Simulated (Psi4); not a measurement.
**Run report: AlH3S, optimise calculation**

The run: optimise calculation of AlH3S. Method and program: MP2/def2-SVP, RHF (Psi4 1.11).

The geometry comes from this level: PBE0-D4/def2-TZVP.

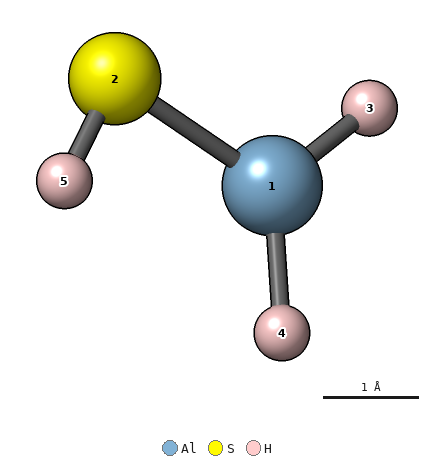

**Figure 1.** The input geometry (ball-and-stick view, seen at a tilt; atoms are numbered from 1 in the order of the input). Sticks mark near contacts. Bond lengths as drawn: Al–H 1.58 Å, Al–S 2.18 Å and H–S 1.34 Å.

**Input (calc.py)**
```python
import psi4

psi4.set_memory(1600000000)
psi4.set_num_threads(1)
psi4.set_output_file('alh3s.out', False)

mol = psi4.geometry("""
0 1
Al    -0.616100    -0.064200    -0.181700
S      1.129100    -0.343100     1.096600
H     -1.981700    -0.650100     0.351100
H     -0.441100     0.696000    -1.556400
H      1.959700     0.287800     0.249000
symmetry c1
""")

options = {'puream': True, 'scf_type': 'pk', 'num_frozen_docc': 10, 'mp2_type': 'conv', 'g_convergence': 'gau_tight', 'geom_maxiter': 50}
psi4.set_options(options)

e_tot, wfn = psi4.optimize("mp2/def2-SVP", return_wfn=True)
print(f'total energy {e_tot:.8f} hartree = {e_tot * 27.211386:.5f} eV')
print(mol.to_string(dtype='xyz', units='Angstrom'))
```

Run on 1 thread of AMD EPYC (Zen 5), 64 GiB of memory available, shared host.

Launched with:
```bash
python calc.py
```

**What the program printed**
```
Psi4 1.11 release

gradient() will perform analytic gradient computation.

   => Loading Basis Set <=

    Name: DEF2-SVP
    Role: ORBITAL
    Keyword: BASIS

         ---------------------------------------------------------
                                   SCF
                              RHF Reference
                        1 Threads,   1525 MiB Core
         ---------------------------------------------------------

  ==> Geometry <==

    Molecular point group: c1
    Full point group: C1

    Geometry (in Angstrom), charge = 0, multiplicity = 1:

       Center              X                  Y                   Z               Mass
    ------------   -----------------  -----------------  -----------------  -----------------
         AL          -0.922820071834     0.135317631718    -0.652749012943    26.981538530000
         S            0.822379928166    -0.143582368282     0.625550987057    31.972071174400
         H           -2.288420071834    -0.450582368282    -0.119949012943     1.007825032230
         H           -0.747820071834     0.895517631718    -2.027449012943     1.007825032230
         H            1.652979928166     0.487317631718    -0.222049012943     1.007825032230

  Running in c1 symmetry.

  Rotational constants: A =      2.96015  B =      0.21579  C =      0.20113 [cm^-1]
  Rotational constants: A =  88743.06289  B =   6469.22985  C =   6029.67595 [MHz]
  Nuclear repulsion =   73.814899731463512

  Charge       = 0
  Multiplicity = 1
  Electrons    = 32
  Nalpha       = 16
  Nbeta        = 16

  ==> Algorithm <==

  SCF Algorithm Type is PK.
  DIIS enabled.
  MOM disabled.
  Fractional occupation disabled.
  Guess Type is SAD.
  Energy threshold   = 1.00e-10
  Density threshold  = 1.00e-10
  Integral threshold = 1.00e-12

  ==> Primary Basis <==

  Basis Set: DEF2-SVP
    Blend: DEF2-SVP
    Number of shells: 25
    Number of basis functions: 51
    Number of Cartesian functions: 53
    Spherical Harmonics?: true
    Max angular momentum: 2

  ==> Integral Setup <==

  Using in-core PK algorithm.
   Calculation information:
      Number of atoms:                   5
      Number of AO shells:              25
      Number of primitives:             51
      Number of atomic orbitals:        53
      Number of basis functions:        51

      Integral cutoff                 1.00e-12
      Number of threads:                 1

  Performing in-core PK
  Using 1759602 doubles for integral storage.
  We computed 50854 shell quartets total.
  Whereas there are 52975 unique shell quartets.

  ==> DiskJK: Disk-Based J/K Matrices <==

    J tasked:                  Yes
    K tasked:                  Yes
    wK tasked:                  No
    Memory [MiB]:             1144
    Schwarz Cutoff:          1E-12

  Minimum eigenvalue in the overlap matrix is 2.6642659603E-02.
  Reciprocal condition number of the overlap matrix is 6.7615983105E-03.
    Using symmetric orthogonalization.

  ==> Pre-Iterations <==

  SCF Guess: Superposition of Atomic Densities via on-the-fly atomic UHF (no occupation information).

   -------------------------
    Irrep   Nso     Nmo
   -------------------------
     A         51      51
   -------------------------
    Total      51      51
   -------------------------

  ==> Iterations <==

                        Total Energy        Delta E     RMS |[F,P]|

   @RHF iter SAD:  -640.40686182351999   -6.40407e+02   0.00000e+00
   @RHF iter   1:  -640.99682409213733   -5.89962e-01   3.58555e-03 ADIIS/DIIS
   @RHF iter   2:  -641.02146460039955   -2.46405e-02   1.24385e-03 ADIIS/DIIS
   @RHF iter   3:  -641.02423573518865   -2.77113e-03   2.97592e-04 ADIIS/DIIS
   @RHF iter   4:  -641.02459127005477   -3.55535e-04   5.72064e-05 DIIS
   @RHF iter   5:  -641.02460547963585   -1.42096e-05   1.52639e-05 DIIS
   @RHF iter   6:  -641.02460639906860   -9.19433e-07   3.75220e-06 DIIS
   @RHF iter   7:  -641.02460647740179   -7.83332e-08   8.31730e-07 DIIS
   @RHF iter   8:  -641.02460648165402   -4.25223e-09   2.03568e-07 DIIS
   @RHF iter   9:  -641.02460648192960   -2.75577e-10   5.21383e-08 DIIS
   @RHF iter  10:  -641.02460648194801   -1.84173e-11   8.19013e-09 DIIS
   @RHF iter  11:  -641.02460648194881   -7.95808e-13   1.64179e-09 DIIS
   @RHF iter  12:  -641.02460648194938   -5.68434e-13   2.29832e-10 DIIS
   @RHF iter  13:  -641.02460648194790    1.47793e-12   5.07382e-11 DIIS
  Energy and wave function converged.

  ==> Post-Iterations <==

    Orbital Energies [Eh]
    ---------------------

    Doubly Occupied:

       1A    -91.908478     2A    -58.470577     3A     -8.945087
       4A     -6.632762     5A     -6.631560     6A     -6.630198
       7A     -4.907014     8A     -3.225507     9A     -3.223434
      10A     -3.222240    11A     -0.950937    12A     -0.574660
      13A     -0.529089    14A     -0.441672    15A     -0.422721
      16A     -0.383971

    Virtual:

      17A      0.052588    18A      0.125825    19A      0.142046
      20A      0.176840    21A      0.209631    22A      0.236732
      23A      0.421655    24A      0.438495    25A      0.456456
      26A      0.569748    27A      0.570573    28A      0.574580
      29A      0.612404    30A      0.639503    31A      0.689674
      32A      0.722550    33A      0.872670    34A      0.914566
      35A      0.935226    36A      0.946888    37A      1.019671
      38A      1.083549    39A      1.095139    40A      1.116112
      41A      1.305060    42A      1.412558    43A      1.778447
      44A      1.811367    45A      1.829364    46A      1.847259
      47A      1.873021    48A      1.913089    49A      2.279144
      50A      2.428510    51A      2.509947

    Final Occupation by Irrep:
              A
    DOCC [    16 ]
    NA   [    16 ]
    NB   [    16 ]

  @RHF Final Energy:  -641.02460648194790

   => Energetics <=

    Nuclear Repulsion Energy =             73.8148997314635125
    One-Electron Energy =               -1035.4791991720960596
    Two-Electron Energy =                 320.6396929586846909
    Total Energy =                       -641.0246064819478988

Computation Completed

Properties will be evaluated at   0.000000,   0.000000,   0.000000 [a0]

Properties computed using the SCF density matrix

 Multipole Moments:

 ------------------------------------------------------------------------------------
     Multipole            Electronic (a.u.)      Nuclear  (a.u.)        Total (a.u.)
 ------------------------------------------------------------------------------------

 L = 1.  Multiply by 2.5417464519 to convert [e a0] to [Debye]
 Dipole X            :          0.3608076           -0.4192212           -0.0584136
 Dipole Y            :         -0.5200552            0.7446734            0.2246183
 Dipole Z            :          1.1463381           -1.5994045           -0.4530664
 Magnitude           :                                                    0.5090527

 ------------------------------------------------------------------------------------

	total time  =          1 seconds =       0.02 minutes
 MINTS: Wrapper to libmints.

   Calculation information:
      Number of threads:                 1
      Number of atoms:                   5
      Number of AO shells:              25
      Number of SO shells:              25
      Number of primitives:             51
      Number of atomic orbitals:        53
      Number of basis functions:        51

      Number of irreps:                  1
      Integral cutoff                 1.00e-12
      Number of functions per irrep: [  51 ]

 OEINTS: Overlap, kinetic, potential, dipole, and quadrupole integrals
         stored in file 35.

      Computing two-electron integrals...done
      Computed 817844 non-zero two-electron integrals.
        Stored in file 33.

  Module OCC Options:
  ----------------------------------------------------------------------------
  ACTIVE                        => (empty)
  BASIS_RELATIVISTIC            => (empty)
  BENCH                         => (empty)
  CACHELEVEL                    => (empty)
  CCL_ENERGY                    => (empty)
  CC_MAXITER                    => (empty)
  CC_TYPE                       => (empty)
  CEPA_OS_SCALE                 => (empty)
  CEPA_SOS_SCALE                => (empty)
  CEPA_SS_SCALE                 => (empty)
  CEPA_TYPE                     => (empty)
  CI_TYPE                       => (empty)
  CUBEPROP_BASIS_FUNCTIONS      => (empty)
  CUBEPROP_FILEPATH             => (empty)
  CUBEPROP_ISOCONTOUR_THRESHOLD => (empty)
  CUBEPROP_ORBITALS             => (empty)
  CUBEPROP_TASKS                => (empty)
  CUBIC_BASIS_TOLERANCE         => (empty)
  CUBIC_BLOCK_MAX_POINTS        => (empty)
  CUBIC_GRID_OVERAGE            => (empty)
  CUBIC_GRID_SPACING            => (empty)
  CUTOFF                        => (empty)
  DDX                           => (empty)
  DEBUG                         => (empty)
  DERTYPE                       => FIRST           !
  DF_BASIS_CC                   => (empty)
  DIE_IF_NOT_CONVERGED          => (empty)
  DIIS_MAX_VECS                 => (empty)
  DIIS_MIN_VECS                 => (empty)
  DKH_ORDER                     => (empty)
  DOCC                          => (empty)
  DO_DIIS                       => (empty)
  DO_LEVEL_SHIFT                => (empty)
  DO_SCS                        => (empty)
  DO_SOS                        => (empty)
  E3_SCALE                      => (empty)
  EA_POLES                      => (empty)
  EKT_EA                        => (empty)
  EKT_IP                        => (empty)
  EP_EA_POLES                   => (empty)
  EP_IP_POLES                   => (empty)
  EP_MAXITER                    => (empty)
  EXTERNAL_POTENTIAL_SYMMETRY   => (empty)
  E_CONVERGENCE                 => 1e-08           !
  FREEZE_CORE                   => (empty)
  FREEZE_CORE_POLICY            => (empty)
  FROZEN_DOCC                   => (empty)
  FROZEN_UOCC                   => (empty)
  INTEGRAL_PACKAGE              => (empty)
  IP_POLES                      => (empty)
  LEVEL_SHIFT                   => (empty)
  LITERAL_CFOUR                 => (empty)
  LS_THC_BASIS_TOLERANCE        => (empty)
  LS_THC_DF                     => (empty)
  LS_THC_PRUNING_SCHEME         => (empty)
  LS_THC_RADIAL_POINTS          => (empty)
  LS_THC_SPHERICAL_POINTS       => (empty)
  LS_THC_S_EPSILON              => (empty)
  LS_THC_WEIGHTS_TOLERANCE      => (empty)
  MAT_NUM_COLUMN_PRINT          => (empty)
  MAX_MOGRAD_CONVERGENCE        => (empty)
  MAX_RADIAL_MOMENT             => (empty)
  MBIS_D_CONVERGENCE            => (empty)
  MBIS_MAXITER                  => (empty)
  MBIS_PRUNING_SCHEME           => (empty)
  MBIS_RADIAL_POINTS            => (empty)
  MBIS_SPHERICAL_POINTS         => (empty)
  MOGRAD_DAMPING                => (empty)
  MOLDEN_WITH_VIRTUAL           => (empty)
  MO_MAXITER                    => (empty)
  MO_READ                       => (empty)
  MO_STEP_MAX                   => (empty)
  MO_WRITE                      => (empty)
  MP2_OS_SCALE                  => (empty)
  MP2_SOS_SCALE                 => (empty)
  MP2_SOS_SCALE2                => (empty)
  MP2_SS_SCALE                  => (empty)
  MP2_TYPE                      => CONV            !
  MP_TYPE                       => (empty)
  NAT_ORBS                      => (empty)
  NUM_FROZEN_DOCC               => 10              !
  NUM_FROZEN_UOCC               => (empty)
  NUM_GPUS                      => (empty)
  OCC_ORBS_PRINT                => (empty)
  OEPROP                        => (empty)
  OPT_METHOD                    => (empty)
  ORBITAL_OPTIMIZER_PACKAGE     => (empty)
  ORB_OPT                       => FALSE           !
  ORB_RESP_SOLVER               => (empty)
  ORTH_TYPE                     => (empty)
  OS_SCALE                      => (empty)
  PARENT_SYMMETRY               => (empty)
  PCG_BETA_TYPE                 => (empty)
  PCG_CONVERGENCE               => (empty)
  PCG_MAXITER                   => (empty)
  PCM                           => (empty)
  PE                            => (empty)
  PRINT                         => (empty)
  PRINT_NOONS                   => (empty)
  PROPERTIES                    => (empty)
  PROPERTIES_ORIGIN             => (empty)
  PUREAM                        => TRUE            !
  QC_MODULE                     => (empty)
  RAS1                          => (empty)
  RAS2                          => (empty)
  RAS3                          => (empty)
  RAS4                          => (empty)
  RELATIVISTIC                  => (empty)
  RELAXED                       => (empty)
  REMP_A                        => (empty)
  RESTRICTED_DOCC               => (empty)
  RESTRICTED_UOCC               => (empty)
  RMS_MOGRAD_CONVERGENCE        => (empty)
  R_CONVERGENCE                 => (empty)
  SCF_TYPE                      => PK              !
  SCREENING                     => (empty)
  SCS_TYPE                      => (empty)
  SOCC                          => (empty)
  SOS_TYPE                      => (empty)
  SPIN_SCALE_TYPE               => NONE            !
  SS_SCALE                      => (empty)
  SYMMETRIZE                    => (empty)
  TPDM_ABCD_TYPE                => (empty)
  WFN                           => (empty)
  WFN_TYPE                      => OMP2            !
  WRITER_FILE_LABEL             => (empty)
  ZORA_BASIS_TOLERANCE          => (empty)
  ZORA_NR_DEBUG                 => (empty)
  ZORA_PRUNING_SCHEME           => (empty)
  ZORA_RADIAL_POINTS            => (empty)
  ZORA_SPHERICAL_POINTS         => (empty)

 ==============================================================================
 ==============================================================================
 ==============================================================================

                             MP2

 ==============================================================================
 ==============================================================================
 ==============================================================================

	MO spaces per irreps...

	IRREP   FC    OCC   VIR  FV
	==============================
	   A    10     6    35    0
	==============================

	Memory is   1600 MB
	Cost of iabc is      0 MB
	Cost of abcd is      8 MB
	Switching to the incore algorithm for iabc..
	Switching to the incore algorithm for abcd..
```

**Standard output**
```
Traceback (most recent call last):
  [frames left out]
RuntimeError: Frozen core/virtual not implemented in OCC module analytic gradients
```

**Outcome**

| quantity | value |
| --- | --- |
| outcome | refused by the program |

**What went wrong**

The program refused the input: “RuntimeError: Frozen core/virtual not implemented in OCC module analytic gradients”

The Psi4 run behind this (5 atoms in its input) lasted 2.4 s of wall time on one thread of AMD EPYC 9R45 (Zen 5). The machine was shared with other jobs, which can slow a run.
